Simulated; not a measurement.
# Offsets and T(E) for NaMgF3/KMgF3, part 5 of 6

Is the second crystal in NaMgF3/KMgF3 a barrier for electrons, for holes, or both? The lead is NaMgF3 perovskite(001) and the layer set into it KMgF3 perovskite(001), on a common net of side 3.93 Å (+0.0 % and -3.0 % against typed lattice constants near PBE's). Layer spacings come from each crystal relaxed along the normal on that net, and the joins take the mean spacing. The first steps treat the bulk crystals alone. r2SCAN has lattice constants of its own, so the true strain differs.

r2SCAN DFT, plane waves, PAW files (the session's first sound run).

So far. Step 9 (T(E) of the stack, stack NaMgF3 10 / KMgF3 8, barrier …): At the listed wavevectors the lead's channels close after -0.07 eV and open again at +7.08 eV (grid energies). At +7.28 eV, 0.2 eV over the upper of these grid energies, the mean transmission is 1.1e-5, and at -0.27 eV it is 1.00. In the worse lead the potential repeats within 3.8 meV, which the program lets pass. Step 11 (Band offsets): The valence offset is -0.03 eV.

The structure was built from a prototype and need not be the compound's stable phase.

### Step 13. Relaxation

This step: r2SCAN DFT, plane waves, PAW files.

The stack is relaxed at a fixed cell, since the spacings at the joins were only estimated. The total length stays as laid. The atoms in the middle of the lead are held.

The input, input.yaml:

```yaml
crystal:
  lattice:
    - [3.93, 0.0, 0.0]
    - [0.0, 3.93, 0.0]
    - [0.0, 0.0, 35.385410209]
  atoms:
    - { symbol: F, position: [0.5, 0.0, 0.0] }
    - { symbol: F, position: [0.0, 0.5, 0.0] }
    - { symbol: Mg, position: [0.5, 0.5, 0.0] }
    - { symbol: F, position: [0.5, 0.5, 0.0546691752] }
    - { symbol: Na, position: [0.0, 0.0, 0.0546691752] }
    - { symbol: F, position: [0.5, 0.0, 0.1093383505] }
    - { symbol: F, position: [0.0, 0.5, 0.1093383505] }
    - { symbol: Mg, position: [0.5, 0.5, 0.1093383505] }
    - { symbol: F, position: [0.5, 0.5, 0.1640075257] }
    - { symbol: Na, position: [0.0, 0.0, 0.1640075257] }
    - { symbol: F, position: [0.5, 0.0, 0.2186767009] }
    - { symbol: F, position: [0.0, 0.5, 0.2186767009] }
    - { symbol: Mg, position: [0.5, 0.5, 0.2186767009] }
    - { symbol: F, position: [0.5, 0.5, 0.2733458761] }
    - { symbol: Na, position: [0.0, 0.0, 0.2733458761] }
    - { symbol: F, position: [0.5, 0.0, 0.3280150514] }
    - { symbol: F, position: [0.0, 0.5, 0.3280150514] }
    - { symbol: Mg, position: [0.5, 0.5, 0.3280150514] }
    - { symbol: F, position: [0.5, 0.5, 0.3826842266] }
    - { symbol: Na, position: [0.0, 0.0, 0.3826842266] }
    - { symbol: F, position: [0.5, 0.0, 0.4373534018] }
    - { symbol: F, position: [0.0, 0.5, 0.4373534018] }
    - { symbol: Mg, position: [0.5, 0.5, 0.4373534018] }
    - { symbol: F, position: [0.5, 0.5, 0.4920225771] }
    - { symbol: Na, position: [0.0, 0.0, 0.4920225771] }
    - { symbol: F, position: [0.5, 0.0, 0.5476889302] }
    - { symbol: F, position: [0.0, 0.5, 0.5476889302] }
    - { symbol: Mg, position: [0.5, 0.5, 0.5476889302] }
    - { symbol: F, position: [0.5, 0.5, 0.6043524611] }
    - { symbol: K, position: [0.0, 0.0, 0.6043524611] }
    - { symbol: F, position: [0.5, 0.0, 0.6610159921] }
    - { symbol: F, position: [0.0, 0.5, 0.6610159921] }
    - { symbol: Mg, position: [0.5, 0.5, 0.6610159921] }
    - { symbol: F, position: [0.5, 0.5, 0.7176795231] }
    - { symbol: K, position: [0.0, 0.0, 0.7176795231] }
    - { symbol: F, position: [0.5, 0.0, 0.774343054] }
    - { symbol: F, position: [0.0, 0.5, 0.774343054] }
    - { symbol: Mg, position: [0.5, 0.5, 0.774343054] }
    - { symbol: F, position: [0.5, 0.5, 0.831006585] }
    - { symbol: K, position: [0.0, 0.0, 0.831006585] }
    - { symbol: F, position: [0.5, 0.0, 0.8876701159] }
    - { symbol: F, position: [0.0, 0.5, 0.8876701159] }
    - { symbol: Mg, position: [0.5, 0.5, 0.8876701159] }
    - { symbol: F, position: [0.5, 0.5, 0.9443336469] }
    - { symbol: K, position: [0.0, 0.0, 0.9443336469] }
kpoints:
  mp_grid: { grid: [6, 6, 1] }
scf:
  occupations: { method: fixed }
  max_iter: 120
hamiltonian:
  xc: r2scan
relax:
  f_tol: 0.03
  max_steps: 40
  constraints: [{ sites: [5, 6, 7, 8, 9, 10, 11, 12, 13, 14, 15, 16, 17, 18, 19] }]
output:
  forces: true
```

On the command line:

```
$ dft run input.yaml --threads 4 --pin off --max-ram 20480MiB --backend cpu --events-out ev --progress --plain --runs-dir out
```

Numbers of over 12 decimals in the logs are rounded to 6 here.

The log of the run:

```text
[...]
Crystal: 45 atoms, lattice volume = 546.524 Å³
Basis set: ecut = 500 eV, 13801 PW (Γ), exchange–correlation on 120×120×1080 points (64 copies of the dense FFT grid, shifted against one another)
Bands: 225, of which v1, the nominal top of the filled ones, is band 180 counted from 1 (179 counted from 0)
Symmetry: 8 space group operations
[...]
k-points: 10 of 36
[...]
SCF iter   1: F=—  HF=-52892.872059 eV  |F-HF|=—  |Δ(HF+E_count)|=         —  Δρ=8.57e-3  dr2=2.81e-1  dr2_τ=9.06e-1  ethr=1.77e-3  ⟨swp⟩=4.8  Hψ=7069  notcnv=0  defer=423
[...]
SCF iter   6: F=-52893.764432 eV  HF=-52893.764432 eV  |F-HF|=1.19e-7  |Δ(HF+E_count)|=   7.92e-6  Δρ=2.12e-5  dr2=1.27e-6  dr2_τ=2.29e-7  ethr=3.49e-9  ⟨swp⟩=3.0  Hψ=6970  notcnv=0
SCF 1 converged in 6 iterations: F = -52893.764432 eV  dr2 = 1.27e-6
[...]
relax step   1: F+E_penalty+E_count = -52893.76443182 eV  Δ(F+E_penalty+E_count) = +0.000e0 eV  max|allowed force component| = 2.690e-1 eV/Å  Δτ_max = 0.0000 Å  (6 SCF iters, dr2 threshold 2.25e-5 eV, accepted)
[...]
SCF iter   5: F=-52893.779029 eV  HF=-52893.779029 eV  |F-HF|=1.36e-7  |Δ(HF+E_count)|=   1.78e-5  Δρ=2.02e-5  dr2=2.51e-6  dr2_τ=2.89e-7  ethr=1.26e-9  ⟨swp⟩=4.0  Hψ=7300  notcnv=0
SCF 2 converged in 5 iterations: F = -52893.779029 eV  dr2 = 2.51e-6
relax step   2: F+E_penalty+E_count = -52893.77902864 eV  Δ(F+E_penalty+E_count) = -1.460e-2 eV  max|allowed force component| = 1.522e-1 eV/Å  Δτ_max = 0.0323 Å  (5 SCF iters, dr2 threshold 4.52e-6 eV, accepted)
SCF iter   1: F=—  HF=-52893.756217 eV  |F-HF|=—  |Δ(HF+E_count)|=         —  Δρ=2.57e-3  dr2=1.76e-2  dr2_τ=2.71e-1  ethr=3.98e-5  ⟨swp⟩=5.1  Hψ=4880  notcnv=0  defer=429
[...]
SCF iter   6: F=-52893.782695 eV  HF=-52893.782695 eV  |F-HF|=7.66e-8  |Δ(HF+E_count)|=   7.20e-7  Δρ=7.37e-6  dr2=2.93e-7  dr2_τ=4.19e-8  ethr=4.02e-10  ⟨swp⟩=4.0  Hψ=7164  notcnv=0
SCF 3 converged in 6 iterations: F = -52893.782695 eV  dr2 = 2.93e-7
relax step   3: F+E_penalty+E_count = -52893.78269514 eV  Δ(F+E_penalty+E_count) = -3.666e-3 eV  max|allowed force component| = 8.919e-3 eV/Å  Δτ_max = 0.0198 Å  (6 SCF iters, dr2 threshold 1.45e-6 eV, accepted)
[...]
SCF iter   3: F=-52893.782695 eV  HF=-52893.782695 eV  |F-HF|=1.01e-8  |Δ(HF+E_count)|=   1.24e-8  Δρ=2.07e-6  dr2=1.67e-8  dr2_τ=1.61e-9  ethr=2.78e-11  ⟨swp⟩=4.0  Hψ=7010  notcnv=0
SCF 4 converged in 3 iterations: F = -52893.782695 eV  dr2 = 1.67e-8
relax step   4: F+E_penalty+E_count = -52893.78269520 eV  Δ(F+E_penalty+E_count) = -5.941e-8 eV  max|allowed force component| = 8.977e-3 eV/Å  Δτ_max = 0.0000 Å  (3 SCF iters, accepted)
[...]
SCF iter   2: F=-52893.782695 eV  HF=-52893.782695 eV  |F-HF|=8.00e-10  |Δ(HF+E_count)|=   3.32e-9  Δρ=5.80e-7  dr2=2.95e-9  dr2_τ=2.73e-10  ethr=4.62e-12  ⟨swp⟩=3.0  Hψ=5476  notcnv=0
SCF 5 converged in 2 iterations: F = -52893.782695 eV  dr2 = 2.95e-9
SCF converged after 2 iterations
Free energy (F): -52893.782695 eV
[...]
Internal energy: -52893.782695 eV  (E = F + TS)
E sigma→0 (E₀):  -52893.782695 eV
Fermi energy:    1.829387 eV
[...]
--- Forces (eV/Å), atoms counted from 1 ---
  atom   1  F      0.00000000     0.00000000    -0.00008122
  atom   2  F      0.00000000     0.00000000    -0.00008122
  atom   3  Mg     0.00000000     0.00000000    -0.00737731
  atom   4  F     -0.00000000     0.00000000    -0.00597427
  atom   5  Na    -0.00000000     0.00000000     0.00761442
  atom   6  F     -0.00000000     0.00000000     0.00624003
  atom   7  F     -0.00000000     0.00000000     0.00624003
  atom   8  Mg     0.00000000     0.00000000    -0.00322762
  atom   9  F     -0.00000000     0.00000000     0.00095528
  atom  10  Na     0.00000000     0.00000000     0.00100149
  atom  11  F     -0.00000000     0.00000000     0.00031405
  atom  12  F     -0.00000000     0.00000000     0.00031405
  atom  13  Mg     0.00000000     0.00000000    -0.00086757
  atom  14  F     -0.00000000     0.00000000     0.00018084
  atom  15  Na    -0.00000000     0.00000000    -0.00043593
  atom  16  F      0.00000000     0.00000000     0.00025070
  atom  17  F     -0.00000000     0.00000000     0.00025070
  atom  18  Mg    -0.00000000     0.00000000    -0.00022324
  atom  19  F      0.00000000     0.00000000     0.02821701
  atom  20  Na     0.00000000     0.00000000    -0.00249539
  atom  21  F     -0.00000000     0.00000000    -0.00259457
  atom  22  F      0.00000000     0.00000000    -0.00259457
  atom  23  Mg     0.00000000     0.00000000    -0.00161737
  atom  24  F     -0.00000000     0.00000000     0.00682562
  atom  25  Na    -0.00000000     0.00000000    -0.00552316
  atom  26  F      0.00000000     0.00000000    -0.00231545
  atom  27  F      0.00000000     0.00000000    -0.00231545
  atom  28  Mg    -0.00000000     0.00000000     0.00409773
  atom  29  F     -0.00000000     0.00000000    -0.00832944
  atom  30  K     -0.00000000     0.00000000     0.00662889
  atom  31  F      0.00000000     0.00000000    -0.00457490
  atom  32  F      0.00000000     0.00000000    -0.00457490
  atom  33  Mg     0.00000000     0.00000000     0.00004719
  atom  34  F     -0.00000000     0.00000000    -0.00647341
  atom  35  K     -0.00000000     0.00000000     0.00526458
  atom  36  F     -0.00000000     0.00000000    -0.00359267
  atom  37  F     -0.00000000     0.00000000    -0.00359267
  atom  38  Mg     0.00000000     0.00000000     0.00017463
  atom  39  F      0.00000000     0.00000000     0.00121354
  atom  40  K      0.00000000     0.00000000    -0.00783289
  atom  41  F      0.00000000     0.00000000     0.00169780
  atom  42  F     -0.00000000     0.00000000     0.00169780
  atom  43  Mg     0.00000000     0.00000000    -0.00375117
  atom  44  F      0.00000000     0.00000000     0.00897953
  atom  45  K      0.00000000     0.00000000    -0.00756750
  max |Σ_I F_I| component: 1.92e-4 eV/Å
--- Relaxed structure (4 steps of the walk, 4 accepted, 0 SCFs on fresh bases) ---
  F+E_penalty+E_count = -52893.78269520 eV   max|allowed force component| = 8.977e-3 eV/Å
  atoms:
    - { symbol: F, position: [0.5, 0.0, 0.000813376] }
    - { symbol: F, position: [0, 0.5, 0.000813376] }
    - { symbol: Mg, position: [0.5, 0.5, -5.840530196968567e-5] }
    - { symbol: F, position: [0.5, 0.5, 0.054715] }
    - { symbol: Na, position: [0, 0.0, 0.054988] }
    - { symbol: F, position: [0.5, 0.0, 0.1093383505] }
    - { symbol: F, position: [0.0, 0.5, 0.1093383505] }
    - { symbol: Mg, position: [0.5, 0.5, 0.1093383505] }
    - { symbol: F, position: [0.5, 0.5, 0.164008] }
    - { symbol: Na, position: [0.0, 0.0, 0.164008] }
    - { symbol: F, position: [0.5, 0.0, 0.218677] }
    - { symbol: F, position: [0.0, 0.5, 0.218677] }
    - { symbol: Mg, position: [0.5, 0.5, 0.218677] }
    - { symbol: F, position: [0.5, 0.5, 0.273346] }
    - { symbol: Na, position: [0.0, 0.0, 0.273346] }
    - { symbol: F, position: [0.5, 0.0, 0.328015] }
    - { symbol: F, position: [0.0, 0.5, 0.328015] }
    - { symbol: Mg, position: [0.5, 0.5, 0.328015] }
    - { symbol: F, position: [0.5, 0.5, 0.382684] }
    - { symbol: Na, position: [0.0, 0.0, 0.382684] }
    - { symbol: F, position: [0.5, 0.0, 0.437436] }
    - { symbol: F, position: [0, 0.5, 0.437436] }
    - { symbol: Mg, position: [0.5, 0.5, 0.437455] }
    - { symbol: F, position: [0.5, 0.5, 0.492180] }
    - { symbol: Na, position: [0, 0.0, 0.491883] }
    - { symbol: F, position: [0.5, 0.0, 0.546215] }
    - { symbol: F, position: [0, 0.5, 0.546215] }
    - { symbol: Mg, position: [0.5, 0.5, 0.547065] }
    - { symbol: F, position: [0.5, 0.5, 0.603584] }
    - { symbol: K, position: [0, 0.0, 0.603189] }
    - { symbol: F, position: [0.5, 0.0, 0.660225] }
    - { symbol: F, position: [0, 0.5, 0.660225] }
    - { symbol: Mg, position: [0.5, 0.5, 0.660280] }
    - { symbol: F, position: [0.5, 0.5, 0.716963] }
    - { symbol: K, position: [0, 0.0, 0.716905] }
    - { symbol: F, position: [0.5, 0.0, 0.773661] }
    - { symbol: F, position: [0, 0.5, 0.773661] }
    - { symbol: Mg, position: [0.5, 0.5, 0.773644] }
    - { symbol: F, position: [0.5, 0.5, 0.830306] }
    - { symbol: K, position: [0, 0.0, 0.830381] }
    - { symbol: F, position: [0.5, 0.0, 0.886996] }
    - { symbol: F, position: [0, 0.5, 0.886996] }
    - { symbol: Mg, position: [0.5, 0.5, 0.886927] }
    - { symbol: F, position: [0.5, 0.5, 0.943526] }
    - { symbol: K, position: [0, 0.0, 0.943935] }
```

Run time: 3.5 min. Hardware: 4 threads of Arm Neoverse V1, shared host; peak memory 3.7 GiB; 14 min of CPU time.

The steps of the relaxation:

| step | energy less that of the first step (eV) | largest force component (eV/Å) |
| --- | --- | --- |
| 1 | 0.0000 | 0.2690 |
| 2 | -0.0146 | 0.1522 |
| 3 | -0.0183 | 0.0089 |
| 4 | -0.0183 | 0.0090 |

The run keeps the 8 symmetry operations that it works with, so distortions that break them were not tested.

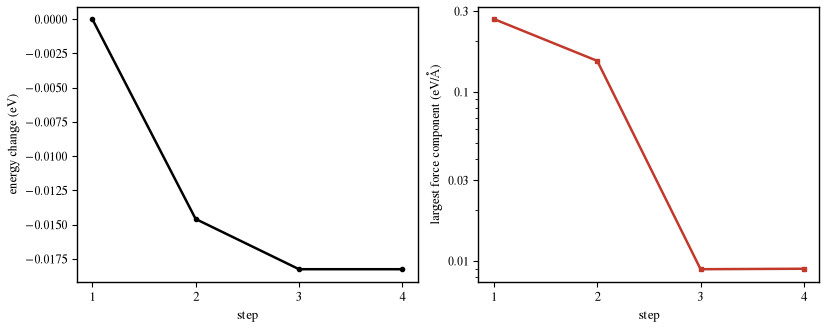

Energy and largest force along the relaxation.

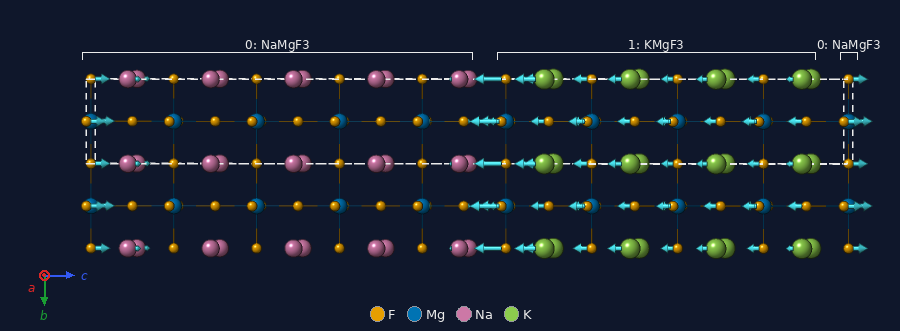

Displacements in the relaxation, exaggerated; the longest in the cell stands for 0.05 Å. 1×2×1 cells are drawn. Some periodic images of atoms are drawn too.

The atoms that moved most (Å):

| atom | dx | dy | dz | length |
| --- | --- | --- | --- | --- |
| F27 | 0.000 | 0.000 | -0.052 | 0.052 |
| F26 | 0.000 | 0.000 | -0.052 | 0.052 |
| K30 | 0.000 | 0.000 | -0.041 | 0.041 |
| F1 | 0.000 | 0.000 | 0.029 | 0.029 |
| F2 | 0.000 | 0.000 | 0.029 | 0.029 |
| F44 | 0.000 | 0.000 | -0.029 | 0.029 |
| F32 | 0.000 | 0.000 | -0.028 | 0.028 |
| F31 | 0.000 | 0.000 | -0.028 | 0.028 |

This step gave:

```yaml
free_energy: -52893.7827 eV
fermi_energy: 1.829 eV
```

The largest force component on a free atom ends at 0.0090 eV/Å.

### Step 14. T(E) with relaxed joins, stack NaMgF3 10 / KMgF3 8, barrier thickness 16.01 Å

This step: r2SCAN DFT, plane waves, PAW files; ballistic transmission by layer matching, the first crystal as both leads.

T(E) again on the relaxed positions.

The input, input.yaml:

```yaml
crystal:
  lattice:
    - [3.93, 0.0, 0.0]
    - [0.0, 3.93, 0.0]
    - [0.0, 0.0, 35.385410209]
  atoms:
    - { symbol: F, position: [0.5, 0.0, 0.0008133757] }
    - { symbol: F, position: [0.0, 0.5, 0.0008133757] }
    - { symbol: Mg, position: [0.5, 0.5, -5.84053e-05] }
    - { symbol: F, position: [0.5, 0.5, 0.0547152801] }
    - { symbol: Na, position: [0.0, 0.0, 0.0549875871] }
    - { symbol: F, position: [0.5, 0.0, 0.1093383505] }
    - { symbol: F, position: [0.0, 0.5, 0.1093383505] }
    - { symbol: Mg, position: [0.5, 0.5, 0.1093383505] }
    - { symbol: F, position: [0.5, 0.5, 0.1640075257] }
    - { symbol: Na, position: [0.0, 0.0, 0.1640075257] }
    - { symbol: F, position: [0.5, 0.0, 0.2186767009] }
    - { symbol: F, position: [0.0, 0.5, 0.2186767009] }
    - { symbol: Mg, position: [0.5, 0.5, 0.2186767009] }
    - { symbol: F, position: [0.5, 0.5, 0.2733458761] }
    - { symbol: Na, position: [0.0, 0.0, 0.2733458761] }
    - { symbol: F, position: [0.5, 0.0, 0.3280150514] }
    - { symbol: F, position: [0.0, 0.5, 0.3280150514] }
    - { symbol: Mg, position: [0.5, 0.5, 0.3280150514] }
    - { symbol: F, position: [0.5, 0.5, 0.3826842266] }
    - { symbol: Na, position: [0.0, 0.0, 0.3826842266] }
    - { symbol: F, position: [0.5, 0.0, 0.4374360644] }
    - { symbol: F, position: [0.0, 0.5, 0.4374360644] }
    - { symbol: Mg, position: [0.5, 0.5, 0.4374554648] }
    - { symbol: F, position: [0.5, 0.5, 0.4921797357] }
    - { symbol: Na, position: [0.0, 0.0, 0.4918825814] }
    - { symbol: F, position: [0.5, 0.0, 0.5462152059] }
    - { symbol: F, position: [0.0, 0.5, 0.5462152059] }
    - { symbol: Mg, position: [0.5, 0.5, 0.5470653478] }
    - { symbol: F, position: [0.5, 0.5, 0.6035844797] }
    - { symbol: K, position: [0.0, 0.0, 0.6031885798] }
    - { symbol: F, position: [0.5, 0.0, 0.6602252069] }
    - { symbol: F, position: [0.0, 0.5, 0.6602252069] }
    - { symbol: Mg, position: [0.5, 0.5, 0.6602799069] }
    - { symbol: F, position: [0.5, 0.5, 0.7169625186] }
    - { symbol: K, position: [0.0, 0.0, 0.716905169] }
    - { symbol: F, position: [0.5, 0.0, 0.7736608562] }
    - { symbol: F, position: [0.0, 0.5, 0.7736608562] }
    - { symbol: Mg, position: [0.5, 0.5, 0.7736441687] }
    - { symbol: F, position: [0.5, 0.5, 0.8303064668] }
    - { symbol: K, position: [0.0, 0.0, 0.8303808971] }
    - { symbol: F, position: [0.5, 0.0, 0.8869956747] }
    - { symbol: F, position: [0.0, 0.5, 0.8869956747] }
    - { symbol: Mg, position: [0.5, 0.5, 0.886926664] }
    - { symbol: F, position: [0.5, 0.5, 0.9435256486] }
    - { symbol: K, position: [0.0, 0.0, 0.9439349979] }
kpoints:
  mp_grid: { grid: [6, 6, 1] }
scf:
  occupations: { method: fixed }
  max_iter: 120
hamiltonian:
  xc: r2scan
output:
  eigenvalues: true
  dos: null
  transmission:
    leads: [[10, 15]]
    kpoints: [[0.0, 0.0], [0.5, 0.5]]
    e_range: [-1.5, 9.0]
    de: 0.13
  write_potential: true
  write_density: true
  volumetric_format: npy
checkpoint:
  write: relaxed.run
  compress: false
  write_wavefunctions: false
```

The log of the run:

```text
[...]
Crystal: 45 atoms, lattice volume = 546.524 Å³
Basis set: ecut = 500 eV, 13801 PW (Γ), exchange–correlation on 120×120×1080 points (64 copies of the dense FFT grid, shifted against one another)
Bands: 225, of which v1, the nominal top of the filled ones, is band 180 counted from 1 (179 counted from 0)
Symmetry: 8 space group operations
[...]
k-points: 10 of 36
[...]
SCF iter   1: F=—  HF=-52892.889109 eV  |F-HF|=—  |Δ(HF+E_count)|=         —  Δρ=8.57e-3  dr2=2.78e-1  dr2_τ=9.06e-1  ethr=1.77e-3  ⟨swp⟩=4.7  Hψ=7664  notcnv=0  defer=413
[...]
SCF iter   8: F=-52893.782695 eV  HF=-52893.782695 eV  |F-HF|=3.63e-9  |Δ(HF+E_count)|=   1.25e-8  Δρ=1.17e-6  dr2=6.81e-9  dr2_τ=8.44e-10  ethr=2.78e-11  ⟨swp⟩=15.5  Hψ=12629  notcnv=0
SCF 1 converged in 8 iterations: F = -52893.782695 eV  dr2 = 6.81e-9
[...]
transmission: 14 of 118 steps passed
transmission: 30 of 118 steps passed
[...]
transmission: 118 of 118 steps passed
SCF converged after 8 iterations
Free energy (F): -52893.782695 eV
[...]
Internal energy: -52893.782695 eV  (E = F + TS)
E sigma→0 (E₀):  -52893.782695 eV
Fermi energy:    1.829356 eV
[...]
--- Band table (eV; the first three rows and the last of 10) ---
  k-point 0: bands = [... 176 lower, 1.3599, 1.3666, 1.3898, 1.3898, 8.9382, 9.2619, 9.7164, 10.2705, ... 41 higher]
  k-point 1: bands = [... 176 lower, 1.3464, 1.3605, 1.3735, 1.3800, 9.3901, 9.6905, 10.1273, 10.6576, ... 41 higher]
  k-point 2: bands = [... 176 lower, 1.4689, 1.5457, 1.6345, 1.6861, 10.5468, 10.7976, 11.1770, 11.6452, ... 41 higher]
  k-point 9: bands = [... 176 lower, 1.8193, 1.8213, 1.8251, 1.8294, 13.1593, 13.2081, 13.2081, 13.2764, ... 41 higher]
--- Transmission ---
  basis      : 161 plane waves across, 59 finite elements along
  points     : 2, as listed
[...]
crystal 0  : F3Mg1Na1, at the sites [10, 15], period 3.8690 Å, over 17.02 Å; its Hamiltonian steps by up to 19.0 meV
[...]
channels       : 0.000000e0 a spin
[...]
slowest decay  : 0.5550 /Å at (0.0000, 0.0000)
  junction   : crystal 0 to crystal 0, 9.94 to 41.46 Å
    transmission   : 0.000000e0 a spin
[...]
```

The job ended after 1.9 min (4 threads; peak memory 4.1 GiB).

This step gave:

```
gap on the k-mesh                : 7.109 eV
potential step in the lower lead : 19 meV
```

One spin. The transmission, mean over the listed wavevectors by energy, zero at the highest filled level on the SCF mesh:

| energy (eV) | transmission, mean over the listed wavevectors |
| --- | --- |
| -0.98 | 1.33 |
| -0.85 | 1.56 |
| 0.06 | 0 |
| 0.97 | 0 |
| 2.01 | 0 |
| 3.05 | 0 |
| 3.96 | 0 |
| 5.00 | 0 |
| 6.04 | 0 |
| 6.95 | 0 |
| 7.99 | 0.00362 |
| 8.51 | 0.500 |

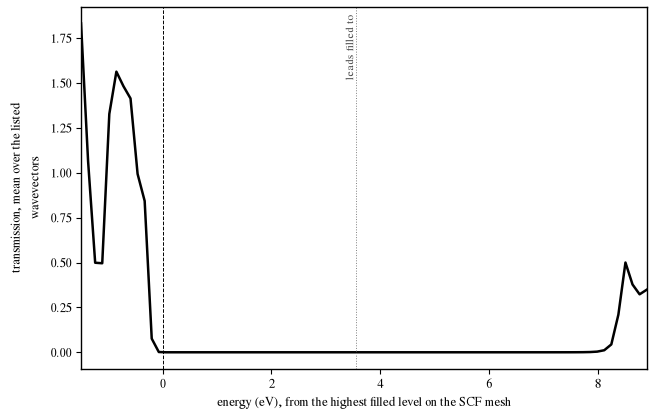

Transmission, mean over the listed wavevectors against energy.

At the listed wavevectors the lead's channels close after -0.07 eV and open again at +7.08 eV (grid energies). At +7.28 eV, 0.2 eV over the upper of these grid energies, the mean transmission is 2.6e-5, and at -0.27 eV it is 0.49. In the worse lead the potential repeats within 19 meV, which the program lets pass.

(Continued in part 6 of 6.)

[Logs are printed without paths, hosts, clocks, repeated set-up lines and the standing remarks that a program may print on its own settings, such as how far it seeks lower states.]

[Hosts, paths, dates, database ids (printed as entryN), source tags and the programs' standing remarks are cut or masked in the printed files.]
